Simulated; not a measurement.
# CH7NSi: what the fields show

```xyz
10

Si   -0.8551    0.2851    0.8613
C     0.8613    1.0525    0.4440
H    -1.4256   -1.7507   -0.5795
N    -0.5414   -1.2910   -0.3893
H    -1.6287    0.9567   -0.2770
H     1.6716    0.5478    0.9797
H     1.1169    1.0904   -0.6214
H     0.8557    2.0874    0.8038
H     0.0710   -1.9689    0.0514
H    -0.1258   -1.0094   -1.2731
```

The reactant side of a reaction path; geometry: PBE0-D4/def2-TZVP.

These are results of an electronic-structure code, RKS PBE0-D4/def2-TZVPP, not measurements.

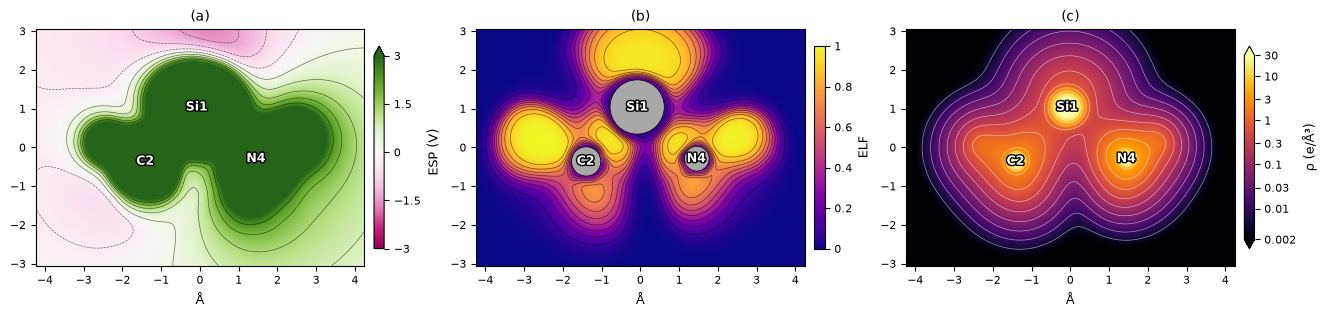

Figure 1. (a) molecular electrostatic potential; (b) electron localisation function; (c) total electron density on the plane of atoms C2, Si1 and N4. Grey discs cover the atomic cores in the ELF map.

Question: Interpret the plot.

Answer:
- Atoms in the plane: Si, C and N.
- C–Si (1.93 Å): ρ at the midpoint is about 0.87 e/Å³; the ELF peaks at about 0.95 between the atoms; a shared electron pair.
- Si–N (2.04 Å): the density is about 0.57 e/Å³ at the midpoint, with its minimum of 0.45 e/Å³ about 0.8 Å from Si; the ELF peaks at about 0.95 in the valence shell of N, 0.7 Å from its nucleus, and is about 0.75 at the midpoint.
- The ELF also peaks beside Si1, away from the bonds: lone-pair regions.
- In this plane, outside the dense part of the molecule, the potential is most negative (−1.6 V) near H5, which lies off the plane.

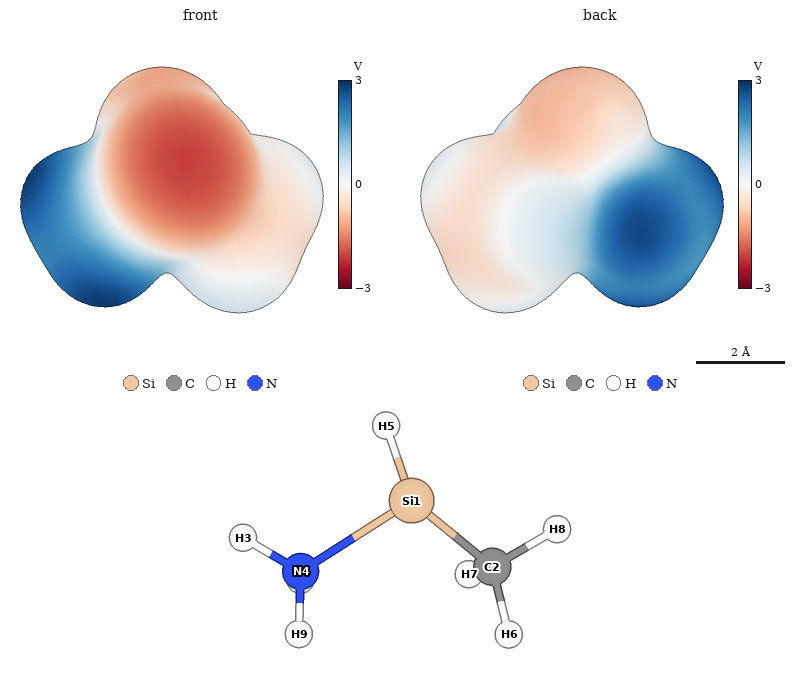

Figure 2. The molecular electrostatic potential painted on the density surface at 0.002 e/bohr³, seen from the front and from behind; the colour scale runs from red (negative) to blue (positive). The bare structure is drawn below in the same view.

Question: Where is the surface potential most negative and most positive?

Answer: The most negative region (about −2.0 V) lies over H5, the most positive (about +2.8 V) over H3 and H9.

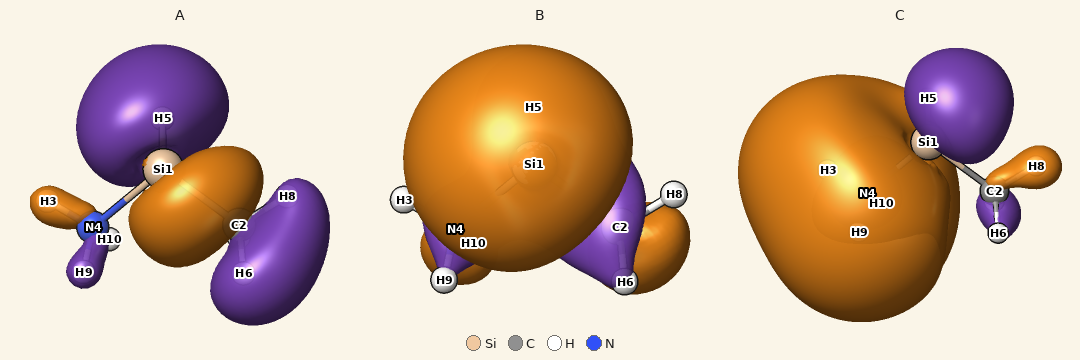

Figure 3. Three frontier orbitals at ±0.06 Å⁻³ᐟ² (orange and purple are the two phases), in no order.

Question: Order the three orbitals by energy and name them.

Answer: A is the HOMO−1 (−7.79 eV). Its weight (Hirshfeld) is mainly on Si1 (about 35 %), C2 (about 30 %) and H5 (about 25 %). B is the HOMO (−4.92 eV). Its weight (Hirshfeld) is mainly on Si1 (about 75 %), H5 (about 10 %) and C2 (about 10 %). C is the LUMO (−0.29 eV). Its weight (Hirshfeld) is mainly on Si1 (about 25 %), H9 (about 20 %), H3 (about 15 %), N4 (about 15 %) and H10 (about 15 %).

Question: What is the HOMO–LUMO gap?

Answer: 4.63 eV between the orbital energies.

Run time: the PBE0-D4/def2-TZVPP run behind this (10 atoms in its input) took 1.5 s of wall time on 2 threads (processor not recorded). The command was `dft run in.yaml --threads 2 --pin off --events-out ev --progress --plain --max-ram 4352MiB`. The program was a development build.
